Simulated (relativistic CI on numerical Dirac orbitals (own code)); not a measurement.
```
atom Rh  Z=45  charge=4  electrons=41
nucleus A=103  rms_radius_fm=4.4945
hamiltonian dirac-coulomb  breit=on  qed=on  c_scale=1
orbitals kli  potential=per-configuration
slater_scale 0.8
correlation none
mixing on
configurations
  [Kr] 4d5
  [Ne] 3s2 3p5 3d10 4s2 4p6 4d6
end
absorption M2,3 T=300 lorentz=1.2 gauss=0.4
crystal_field Oh 10Dq=16350
```

Multiplet model: relativistic Dirac–Coulomb–Breit theory, one configuration a step, Slater integrals scaled by 0.8, 300 K, Voigt broadening (Lorentzian 1.2 eV, Gaussian 0.4 eV full widths), computed with a radial Dirac CI code. Dichroism is for the ground state at zero temperature, magnetised by an exchange field of 10 meV on Sz (linear: z less the mean of x and y).

The M₂,₃ X-ray absorption spectrum that results:

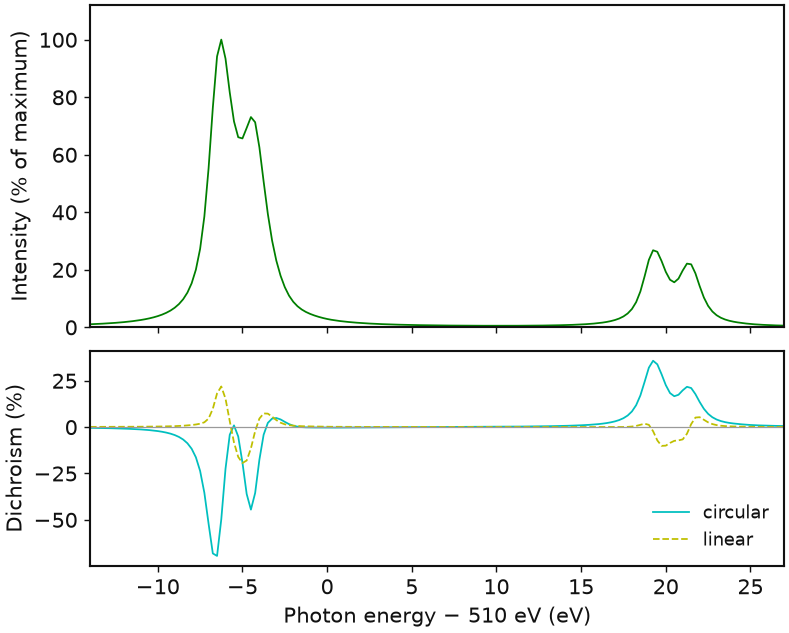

The main maxima lie at 503.7 eV (100), 505.5 eV (73), 529.3 eV (27) and 531.4 eV (22), heights in % of the largest; the centroid is at 510.1 eV. The lower edge holds 0.79 of the intensity (branching ratio, edges parted at 520 eV), and the core spin-orbit splitting of the orbitals is 25.3 eV. The ground state has S = 2.46. The circular dichroism (Δm = −1 less Δm = +1) is largest at 503.5 eV, −70 % of the isotropic maximum; its integrals over the lower and upper edge are −0.102 and 0.083 of the sum over the three polarisations. The magnetised ground state has ⟨Lz⟩ = −0.04 and ⟨Sz⟩ = −2.45.

Caveat: free-ion energies, so absolute edge positions are off by a few eV from solids.
